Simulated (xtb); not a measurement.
# C2H11B2NSi (SMILES BC[SiH2]BNC): GFN0-xTB

We compute a structure relaxation of C2H11B2NSi. 

The calculation is run with xtb 6.7.1.

4 further runs of the same task are left out: 4 set aside as unsound or not needed.

## (1) The molecule

C2H11B2NSi has 17 atoms, charge 0, and is taken as a singlet. As SMILES, `BC[SiH2]BNC`. All atoms were displaced at random from a relaxed shape. The run starts from this shape.

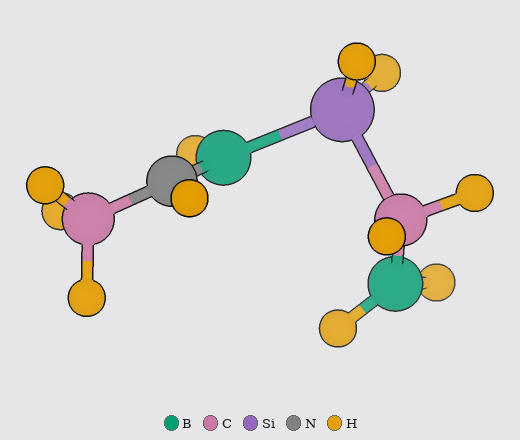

Viewed from a chosen angle; boron teal, carbon pink, silicon purple, nitrogen grey, hydrogen amber.

## (2) A geometry optimisation at GFN0-xTB

The input, .CHRG:

```
0
```

The input, .UHF:

```
0
```

The input, geom.xyz:

```xyz
17

B     -1.182770    -0.313220     2.140520
C      0.233960     0.011050     2.090530
Si     1.188690    -1.164290     0.736020
B      0.152050    -0.594260    -0.906910
N      0.292390     0.588920    -1.493250
C     -0.441660     1.091440    -2.626340
H     -1.636930    -1.290000     2.651620
H     -1.950510     0.149630     1.429580
H      0.509560     0.951120     2.037350
H      0.745870    -0.462680     3.106190
H      2.532540    -0.588890     0.900290
H      1.184380    -2.430440     1.089990
H     -0.458700    -1.401420    -1.456710
H      0.674050     1.491300    -1.061370
H     -1.345060     1.901780    -2.332280
H     -1.007130     0.238200    -3.186550
H      0.235680     1.469050    -3.338790
```

Command:

```
$ xtb geom.xyz --gfn 0 --opt lax > geom.out
```

What it wrote:

```text
* xtb version 6.7.1
[...]
          :  # basis functions                  52          :
[...]
          :  # electrons                        34          :
[...]
 Zeroth order Hamiltonian       ...        0 min,  0.001 sec (  9.068%)
[...]
   *** GEOMETRY OPTIMIZATION CONVERGED AFTER 9 ITERATIONS ***
[...]
         ::                     SUMMARY                     ::
         :::::::::::::::::::::::::::::::::::::::::::::::::::::
         :: total energy             -17.771843718035 Eh    ::
         :: gradient norm              0.001461465452 Eh/a0 ::
         :: HOMO-LUMO gap              3.398409156943 eV    ::
         ::.................................................::
         :: H0 energy                -17.899653602210 Eh    ::
         :: repulsion energy           0.258277218123 Eh    ::
         :: electrostat energy        -0.092822700662 Eh    ::
         :: -> Gsolv                   0.000000000000 Eh    ::
         ::    -> Gsasa                0.000000000000 Eh    ::
         ::    -> Gshift               0.000000000000 Eh    ::
         :: dispersion energy         -0.004794011157 Eh    ::
         :: short-range corr.         -0.032850622129 Eh    ::
         :: add. restraining           0.000000000000 Eh    ::
         :: total charge               0.000000000000 e     ::
         :::::::::::::::::::::::::::::::::::::::::::::::::::::
[...]
        17        2.0000           -0.3892593             -10.5923 (HOMO)
        18                         -0.2643700              -7.1939 (LUMO)
[...]
     #   Z          covCN         q      C6AA      α(0)
     1   5 B        2.784    -0.108    39.923    10.301
     2   6 C        3.625    -0.395    33.056     8.372
     3  14 Si       3.671     0.505   137.357    21.676
     4   5 B        2.713    -0.017    37.221     9.967
     5   7 N        2.613    -0.808    41.827     9.682
     6   6 C        3.686     0.061    22.075     6.803
     7   1 H        0.936     0.065     2.135     2.284
     8   1 H        0.935     0.078     1.994     2.208
     9   1 H        0.925     0.126     1.569     1.959
    10   1 H        0.924     0.117     1.636     2.000
    11   1 H        0.922    -0.106     5.772     3.757
    12   1 H        0.921    -0.110     5.937     3.811
    13   1 H        0.929     0.083     1.945     2.181
    14   1 H        0.861     0.326     0.642     1.255
[...]
     #   Z sym  total        # sym  WBO       # sym  WBO       # sym  WBO
 ---------------------------------------------------------------------------
     1   5 B    2.876 --     2 C    1.008     7 H    0.887     8 H    0.886
     2   6 C    3.833 --     1 B    1.008     9 H    0.944    10 H    0.943
                             3 Si   0.910
     3  14 Si   3.903 --     4 B    0.955     2 C    0.910    11 H    0.895
                            12 H    0.893
     4   5 B    3.133 --     5 N    1.235     3 Si   0.955    13 H    0.857
     5   7 N    3.195 --     4 B    1.235     6 C    0.973    14 H    0.956
     6   6 C    3.945 --    16 H    0.981    17 H    0.980    15 H    0.980
                             5 N    0.973
     7   1 H    0.886 --     1 B    0.887
     8   1 H    0.885 --     1 B    0.886
     9   1 H    0.988 --     2 C    0.944
    10   1 H    0.987 --     2 C    0.943
[...]
          | TOTAL ENERGY              -17.771843718035 Eh   |
          | GRADIENT NORM               0.001461465452 Eh/α |
          | HOMO-LUMO GAP               3.398409156943 eV   |
           -------------------------------------------------
[...]
```

Standard error:

```text
normal termination of xtb
```

Wall time 0.23 s (1 thread of Intel Xeon at 2.50GHz (Skylake/Cascade Lake), shared host).

Steps, from the record of the run:

| step | energy from the first frame kept (eV) |
| --- | --- |
| 0 | 0.0000 |
| 1 | -1.3863 |
| 2 | -1.6432 |
| 3 | -1.6915 |
| 4 | -1.7046 |
| 5 | -1.7105 |
| 6 | -1.7130 |
| 7 | -1.7145 |
| 8 | -1.7149 |

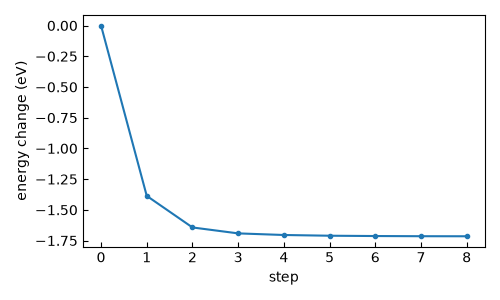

Energy along the run.

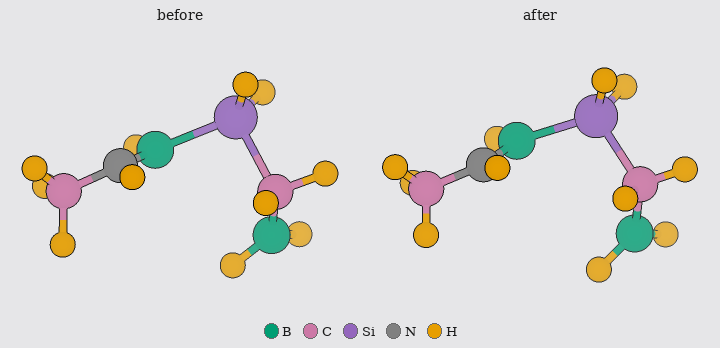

Before and after, at one scale.

After the run. Bond lengths: B1–C2 1.547 Å, C2–Si3 1.905 Å, Si3–B4 1.957 Å, B4–N5 1.384 Å, N5–C6 1.443 Å, B1–H7 1.178 Å, B1–H8 1.180 Å, C2–H9 1.091 Å, C2–H10 1.092 Å, Si3–H11 1.450 Å, Si3–H12 1.451 Å, B4–H13 1.196 Å, N5–H14 1.003 Å, C6–H15 1.093 Å, C6–H16 1.090 Å, C6–H17 1.093 Å. Some angles: B1–C2–Si3 116.2°, C2–Si3–B4 107.2°, Si3–B4–N5 119.7°, B4–N5–C6 125.2°, B1–C2–H9 110.9°, B1–C2–H10 111.3°, Si3–C2–H9 104.2°, Si3–C2–H10 105.0°, C2–B1–H7 120.0°, C2–B1–H8 120.6°.

## (3) What came out

At GFN0-xTB:

```
                      quantity          value
       total energy at the end   -17.77184 Eh
                 dipole moment         3.20 D
                   HOMO energy      -10.59 eV
                   LUMO energy       -7.19 eV
                 HOMO–LUMO gap        3.40 eV
             dispersion energy  -12.59 kJ/mol
mean polarisability (D4 model)     93.2 bohr³
```

In words: At the final geometry: Bond lengths: B1–C2 1.547 Å, C2–Si3 1.905 Å, Si3–B4 1.957 Å, B4–N5 1.384 Å, N5–C6 1.443 Å, B1–H7 1.178 Å, B1–H8 1.180 Å, C2–H9 1.091 Å, C2–H10 1.092 Å, Si3–H11 1.450 Å, Si3–H12 1.451 Å, B4–H13 1.196 Å, N5–H14 1.003 Å, C6–H15 1.093 Å, C6–H16 1.090 Å, C6–H17 1.093 Å. Some angles: B1–C2–Si3 116.2°, C2–Si3–B4 107.2°, Si3–B4–N5 119.7°, B4–N5–C6 125.2°, B1–C2–H9 110.9°, B1–C2–H10 111.3°, Si3–C2–H9 104.2°, Si3–C2–H10 105.0°, C2–B1–H7 120.0°, C2–B1–H8 120.6°. The optimisation took 9 steps and changed the energy by -1.715 eV.
